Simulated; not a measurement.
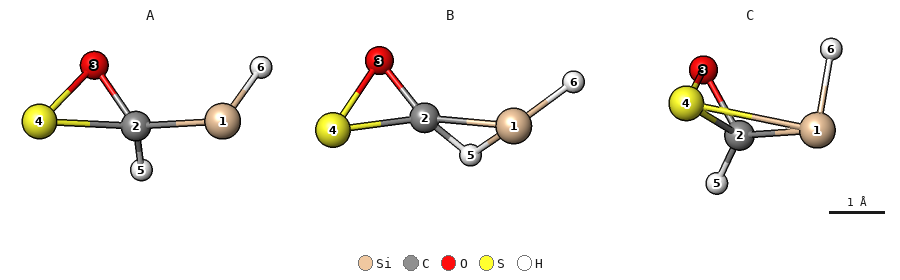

3 geometries from one relaxation of CH₂OSSi, in shuffled order. The picture is a ball-and-stick view, seen at a tilt.

The run was meant to prepare an end point of a later path (hydrogen shift) calculation, from a guessed geometry; whether the relaxed structure still is that end point isn't judged here.

Level of theory: RKS B3LYP-D4/def2-SVP. Set-up: no spin polarisation; force threshold 0.02 eV/Å; at most 50 steps.

Q: Order the frames from highest to lowest energy.

A: B, A, C. They are steps 0, 8, 20, at +4.651 eV, +0.603 eV relative to the last. The largest move after the best rigid fit is that of H5, 1.34 Å. By element the largest moves are H 1.34 Å, S 1.25 Å, C 0.57 Å, O 0.54 Å, Si 0.27 Å. Some distances before and after: Si1–H5 1.274 → 2.778 Å, Si1–S4 3.305 → 2.440 Å, Si1–C2 1.770 → 1.940 Å, C2–S4 1.740 → 1.830 Å. Bonds break: Si1–H5 (1.27 → 2.78 Å). Bond angles that change, for instance: Si1–C2–H5 45.6° → 129.8°, Si1–C2–S4 140.6° → 80.6°, O3–C2–H5 154.2° → 115.6°. The energy falls by 4.651 eV in 19 accepted moves (20 points after the start). The largest force component goes from 11 to 0.014 eV/Å. The line search rejected the trial step at point 10 of the run, counted from 0.

Timing: the B3LYP-D4/def2-SVP relaxation behind this (6 atoms in its input) needed 24 s on one thread of AMD EPYC 9R45 (Zen 5), with a peak memory of 0.18 GiB. Command: `dft run input.yaml --threads 1 --pin off --max-ram 2048MiB --backend cpu --events-out ev --progress --plain --runs-dir out`. The host was shared with other jobs. The program was a development build.
